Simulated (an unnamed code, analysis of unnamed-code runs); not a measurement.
# Li2O (Fm-3m): the host for defect calculations, part 2 of 2

Aim: the runs on the perfect crystal Li2O (Fm-3m) that a defect calculation needs first.

unnamed code; plane-wave PAW DFT, PBE; relaxation of the defect-free supercell from its symmetric sites (the session's first sound run).

So far: The starting structure; Defect free supercell relaxed from its symmetric sites.

## (3) Defect free supercell relaxed from displaced atoms

This step: plane-wave PAW DFT, PBE; relaxation of the defect-free supercell from random displacements, a test of the host's stability (unnamed code).

Contents of pristine.rattled/input.yaml:

```yaml
crystal:
  lattice:
    - [-4.6257343404, 4.6257343404, 4.6257343404]
    - [4.6257343404, -4.6257343404, 4.6257343404]
    - [4.6257343404, 4.6257343404, -4.6257343404]
  atoms:
    - { symbol: Li, position: [0.0, 0.0, 0.25] }
    - { symbol: Li, position: [0.0, 0.25, 0.0] }
    - { symbol: Li, position: [0.0, 0.5, 0.75] }
    - { symbol: Li, position: [0.0, 0.75, 0.5] }
    - { symbol: Li, position: [0.25, 0.0, 0.0] }
    - { symbol: Li, position: [0.25, 0.25, 0.75] }
    - { symbol: Li, position: [0.25, 0.5, 0.5] }
    - { symbol: Li, position: [0.25, 0.75, 0.25] }
    - { symbol: Li, position: [0.5, 0.0, 0.75] }
    - { symbol: Li, position: [0.5, 0.25, 0.5] }
    - { symbol: Li, position: [0.5, 0.5, 0.25] }
    - { symbol: Li, position: [0.5, 0.75, 0.0] }
    - { symbol: Li, position: [0.75, 0.0, 0.5] }
    - { symbol: Li, position: [0.75, 0.25, 0.25] }
    - { symbol: Li, position: [0.75, 0.5, 0.0] }
    - { symbol: Li, position: [0.75, 0.75, 0.75] }
    - { symbol: Li, position: [0.0, 0.0, 0.75] }
    - { symbol: Li, position: [0.0, 0.25, 0.5] }
    - { symbol: Li, position: [0.0, 0.5, 0.25] }
    - { symbol: Li, position: [0.0, 0.75, 0.0] }
    - { symbol: Li, position: [0.25, 0.0, 0.5] }
    - { symbol: Li, position: [0.25, 0.25, 0.25] }
    - { symbol: Li, position: [0.25, 0.5, 0.0] }
    - { symbol: Li, position: [0.25, 0.75, 0.75] }
    - { symbol: Li, position: [0.5, 0.0, 0.25] }
    - { symbol: Li, position: [0.5, 0.25, 0.0] }
    - { symbol: Li, position: [0.5, 0.5, 0.75] }
    - { symbol: Li, position: [0.5, 0.75, 0.5] }
    - { symbol: Li, position: [0.75, 0.0, 0.0] }
    - { symbol: Li, position: [0.75, 0.25, 0.75] }
    - { symbol: Li, position: [0.75, 0.5, 0.5] }
    - { symbol: Li, position: [0.75, 0.75, 0.25] }
    - { symbol: O, position: [0.0, 0.0, 0.0] }
    - { symbol: O, position: [0.0, 0.25, 0.75] }
    - { symbol: O, position: [0.0, 0.5, 0.5] }
    - { symbol: O, position: [0.0, 0.75, 0.25] }
    - { symbol: O, position: [0.25, 0.0, 0.75] }
    - { symbol: O, position: [0.25, 0.25, 0.5] }
    - { symbol: O, position: [0.25, 0.5, 0.25] }
    - { symbol: O, position: [0.25, 0.75, 0.0] }
    - { symbol: O, position: [0.5, 0.0, 0.5] }
    - { symbol: O, position: [0.5, 0.25, 0.25] }
    - { symbol: O, position: [0.5, 0.5, 0.0] }
    - { symbol: O, position: [0.5, 0.75, 0.75] }
    - { symbol: O, position: [0.75, 0.0, 0.25] }
    - { symbol: O, position: [0.75, 0.25, 0.0] }
    - { symbol: O, position: [0.75, 0.5, 0.75] }
    - { symbol: O, position: [0.75, 0.75, 0.5] }
basis:
  ecutwfc: 420
  xc_grid: 2
hamiltonian:
  xc: pbe
kpoints:
  mp_grid: { grid: [1, 1, 1] }
scf:
  occupations: { method: fermi_dirac, width: 0.01 }
  max_iter: 80
output:
  forces: true
relax:
  f_tol: 0.01
  max_steps: 120
  random_displacement: { amplitude: 0.08, seed: 57 }
checkpoint:
  write: "../pristine.rattled.run"
  compress: false
  write_wavefunctions: false
  write_every: 100000
```

Launch:

```sh
> dft run input.yaml --threads 4 --pin off --max-ram 7536MiB --backend cpu --events-out ev --progress --plain --runs-dir out
```

Numbers of over 12 decimals in the logs are rounded to 6 here.

Log:

```text
[...]
Crystal: 48 atoms, lattice volume = 395.915 Å³
Basis set: ecut = 420 eV, 7803 PW (Γ), exchange–correlation on 108×108×108 points (8 copies of the dense FFT grid, shifted against one another)
Bands: 144, of which v1, the nominal top of the filled ones, is band 96 counted from 1 (95 counted from 0)
Symmetry: 1 space group operations
k-points: 1
[...]
SCF iter   1: F=—  HF=-15676.291425 eV  |F-HF|=—  |Δ(HF+E_count)|=         —  Δρ=1.64e-3  dr2=1.34e-2  ethr=1.77e-3  ⟨swp⟩=5.0  Hψ=562  notcnv=0  defer=32
[...]
SCF iter   6: F=-15676.286012 eV  HF=-15676.286012 eV  |F-HF|=3.57e-9  |Δ(HF+E_count)|=   5.31e-7  Δρ=3.50e-6  dr2=4.67e-8  ethr=5.74e-10  ⟨swp⟩=2.0  Hψ=338  notcnv=0
SCF 1 converged in 6 iterations: F = -15676.286012 eV  dr2 = 4.67e-8
[...]
relax step   1: F+E_penalty+E_count = -15676.28601203 eV  Δ(F+E_penalty+E_count) = +0.000e0 eV  max|allowed force component| = 1.066e0 eV/Å  Δτ_max = 0.0000 Å  (6 SCF iters, dr2 threshold 2.50e-6 eV, accepted)
[... the SCF cycles and remarks between the steps are left out from here to the last step ...]
relax step   2: F+E_penalty+E_count = -15676.91909987 eV  Δ(F+E_penalty+E_count) = -6.331e-1 eV  max|allowed force component| = 4.410e-1 eV/Å  Δτ_max = 0.0531 Å  (6 SCF iters, dr2 threshold 7.11e-5 eV, accepted)
relax step   3: F+E_penalty+E_count = -15677.30679948 eV  Δ(F+E_penalty+E_count) = -3.877e-1 eV  max|allowed force component| = 8.561e-3 eV/Å  Δτ_max = 0.0833 Å  (6 SCF iters, dr2 threshold 1.22e-5 eV, accepted)
iter 1 solved again at ethr=1.87e-10 eV; its pass at ethr=3.10e-3 eV (dr2=3.58e-7 eV) is discarded
[...]
SCF iter   6: F=-15677.306800 eV  HF=-15677.306800 eV  |F-HF|=3.64e-12  |Δ(HF+E_count)|=  1.46e-11  Δρ=9.77e-9  dr2=3.17e-13  ethr=1.00e-12  ⟨swp⟩=1.0  Hψ=248  notcnv=0
SCF 4 converged in 6 iterations: F = -15677.306800 eV  dr2 = 3.17e-13
relax step   4: F+E_penalty+E_count = -15677.30679959 eV  Δ(F+E_penalty+E_count) = -1.110e-7 eV  max|allowed force component| = 8.551e-3 eV/Å  Δτ_max = 0.0000 Å  (6 SCF iters, accepted)
SCF converged after 6 iterations
Free energy (F): -15677.306800 eV
[...]
Internal energy: -15677.306800 eV  (E = F + TS)
E sigma→0 (E₀):  -15677.306800 eV
Fermi energy:    5.423614 eV
[...]
--- Forces (eV/Å), atoms counted from 1 ---
  atom   1  Li    -0.00101823     0.00334868    -0.00320630
  atom   2  Li    -0.00304127    -0.00451680    -0.00014638
  atom   3  Li     0.00187404     0.00041971    -0.00270571
  atom   4  Li    -0.00162877    -0.00445573     0.00306836
  atom   5  Li    -0.00225635    -0.00231133    -0.00338840
  atom   6  Li    -0.00114955    -0.00111431    -0.00288815
  atom   7  Li    -0.00030294    -0.00150020    -0.00550856
  atom   8  Li     0.00223477     0.00720827    -0.00135933
  atom   9  Li    -0.00566738    -0.00075065    -0.00182301
  atom  10  Li    -0.00141655     0.00087756    -0.00302872
  atom  11  Li    -0.00609539    -0.00095398     0.00272368
  atom  12  Li     0.00169080    -0.00027834     0.00636971
  atom  13  Li    -0.00007524    -0.00109866    -0.00510430
  atom  14  Li    -0.00076008     0.00541882     0.00090938
  atom  15  Li     0.00348802     0.00368834     0.00025677
  atom  16  Li     0.00583026     0.00275824     0.00091108
  atom  17  Li    -0.00376922    -0.00417382     0.00120682
  atom  18  Li    -0.00508127    -0.00183034    -0.00383306
  atom  19  Li     0.00297054    -0.00142038    -0.00033834
  atom  20  Li     0.00200635     0.00533133     0.00156856
  atom  21  Li    -0.00083964    -0.00422549    -0.00312516
  atom  22  Li     0.00173728    -0.00421466    -0.00596684
  atom  23  Li    -0.00157980    -0.00159876    -0.00109128
  atom  24  Li    -0.00310169    -0.00205477     0.00579810
  atom  25  Li     0.00111616     0.00456815     0.00049743
  atom  26  Li    -0.00597239     0.00126821    -0.00108169
  atom  27  Li    -0.00002669     0.00055151     0.00452180
  atom  28  Li    -0.00071398     0.00452402     0.00239422
  atom  29  Li     0.00844766    -0.00033867     0.00578607
  atom  30  Li    -0.00305979    -0.00099408     0.00101948
  atom  31  Li     0.00855089     0.00052727     0.00346649
  atom  32  Li     0.00623878    -0.00282005     0.00078949
  atom  33  O     -0.00145714     0.00192215     0.00414374
  atom  34  O      0.00242666     0.00016297     0.00263199
  atom  35  O      0.00065744     0.00320619     0.00215487
  atom  36  O      0.00440928     0.00217464     0.00165199
  atom  37  O      0.00146392    -0.00351955    -0.00181690
  atom  38  O     -0.00354934    -0.00080153    -0.00016352
  atom  39  O     -0.00048066    -0.00291008     0.00190471
  atom  40  O      0.00051059     0.00011216    -0.00286195
  atom  41  O     -0.00130965     0.00177600    -0.00186272
  atom  42  O     -0.00211021    -0.00087503    -0.00174418
  atom  43  O     -0.00295304     0.00023663    -0.00075352
  atom  44  O      0.00220107    -0.00494711    -0.00046572
  atom  45  O      0.00213818     0.00230234    -0.00067301
  atom  46  O      0.00149726     0.00210823    -0.00216710
  atom  47  O     -0.00038918     0.00242979    -0.00152295
  atom  48  O     -0.00168463    -0.00321695     0.00485168
  max |Σ_I F_I| component: 3.23e-7 eV/Å
--- Relaxed structure (4 steps of the walk, 4 accepted, 0 SCFs on fresh bases) ---
  F+E_penalty+E_count = -15677.30679959 eV   max|allowed force component| = 8.551e-3 eV/Å
  atoms:
    - { symbol: Li, position: [0.001411, 0.001895, 0.250859] }
    - { symbol: Li, position: [0.001361, 0.251717, 0.001146] }
    - { symbol: Li, position: [0.001346, 0.501686, 0.750816] }
    - { symbol: Li, position: [0.001472, 0.751774, 0.501133] }
    - { symbol: Li, position: [0.251524, 0.001860, 0.000979] }
    - { symbol: Li, position: [0.251321, 0.251705, 0.750868] }
    - { symbol: Li, position: [0.251597, 0.501959, 0.500893] }
    - { symbol: Li, position: [0.250984, 0.751735, 0.250413] }
    - { symbol: Li, position: [0.501422, 0.002071, 0.751261] }
    - { symbol: Li, position: [0.501484, 0.251857, 0.500963] }
    - { symbol: Li, position: [0.501419, 0.502142, 0.251316] }
    - { symbol: Li, position: [0.501225, 0.751468, 0.000942] }
    - { symbol: Li, position: [0.751620, 0.001777, 0.500747] }
    - { symbol: Li, position: [0.751209, 0.251372, 0.250353] }
    - { symbol: Li, position: [0.751280, 0.501519, 0.000526] }
    - { symbol: Li, position: [0.750963, 0.751156, 0.750085] }
    - { symbol: Li, position: [0.001393, 0.001804, 0.751163] }
    - { symbol: Li, position: [0.001547, 0.252030, 0.500940] }
    - { symbol: Li, position: [0.001359, 0.501755, 0.250864] }
    - { symbol: Li, position: [0.000964, 0.751678, 0.000456] }
    - { symbol: Li, position: [0.251527, 0.001791, 0.500941] }
    - { symbol: Li, position: [0.251648, 0.251844, 0.250988] }
    - { symbol: Li, position: [0.251297, 0.501629, 0.000930] }
    - { symbol: Li, position: [0.251368, 0.751671, 0.751046] }
    - { symbol: Li, position: [0.501337, 0.001719, 0.250805] }
    - { symbol: Li, position: [0.501355, 0.252178, 0.001166] }
    - { symbol: Li, position: [0.501176, 0.501620, 0.750844] }
    - { symbol: Li, position: [0.501130, 0.752112, 0.500822] }
    - { symbol: Li, position: [0.751102, 0.000961, 0.000376] }
    - { symbol: Li, position: [0.751394, 0.251588, 0.750823] }
    - { symbol: Li, position: [0.751301, 0.501193, 0.500385] }
    - { symbol: Li, position: [0.751545, 0.751471, 0.250731] }
    - { symbol: O, position: [0.001284, 0.001649, 0.000818] }
    - { symbol: O, position: [0.001373, 0.251676, 0.750873] }
    - { symbol: O, position: [0.001297, 0.501647, 0.500761] }
    - { symbol: O, position: [0.001278, 0.751608, 0.250680] }
    - { symbol: O, position: [0.251479, 0.001797, 0.751010] }
    - { symbol: O, position: [0.251431, 0.251839, 0.500959] }
    - { symbol: O, position: [0.251369, 0.501778, 0.250933] }
    - { symbol: O, position: [0.251311, 0.751708, 0.000777] }
    - { symbol: O, position: [0.501330, 0.001812, 0.500796] }
    - { symbol: O, position: [0.501389, 0.251794, 0.250872] }
    - { symbol: O, position: [0.501326, 0.501759, 0.000934] }
    - { symbol: O, position: [0.501337, 0.751617, 0.750827] }
    - { symbol: O, position: [0.751326, 0.001622, 0.250705] }
    - { symbol: O, position: [0.751315, 0.251689, 0.000750] }
    - { symbol: O, position: [0.751272, 0.501618, 0.750669] }
    - { symbol: O, position: [0.751345, 0.751656, 0.500888] }
```

The job ended after 2.2 s (4 threads of AMD EPYC 9R45, shared host; peak memory 0.54 GiB).

The steps of the relaxation:

| step | energy less that of the first step (eV) | largest force component (eV/Å) |
| --- | --- | --- |
| 1 | 0.0000 | 1.0665 |
| 2 | -0.6331 | 0.4410 |
| 3 | -1.0208 | 0.0086 |
| 4 | -1.0208 | 0.0086 |

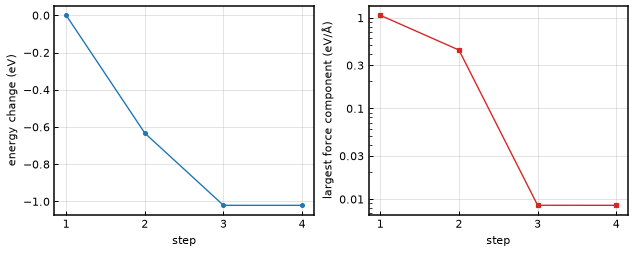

Energy and largest force along the relaxation.

The relaxation ends 21 meV an atom lower than the displaced start, with a largest force component of 0.0086 eV/Å.

## (4) What came out

```json
{
  "supercell relaxed in its symmetry less the displaced and relaxed one": "0.000 eV"
}
```

In words: The energy fell by 1.021 eV from the randomly displaced start; against the sites as typed, Li29 ends farthest off, by 0.01 Å, once the mean shift is taken out. The displaced cell ends within 0.01 eV of the symmetric one relaxed in its symmetry, so no lower structure shows in this supercell. All at zero temperature.

[Logs are printed without paths, hosts, clocks, repeated set-up lines and the standing remarks that a program may print on its own settings, such as how far it seeks lower states.]

[Hosts, paths, dates, database ids (printed as entryN), source tags and the programs' standing remarks are cut or masked in the printed files.]

[Runs of the host that timed out are not shown.]

[For some hosts the program warned that the k-mesh of the response run may be too coarse for force constants and the static dielectric constant; such warnings are not always shown.]
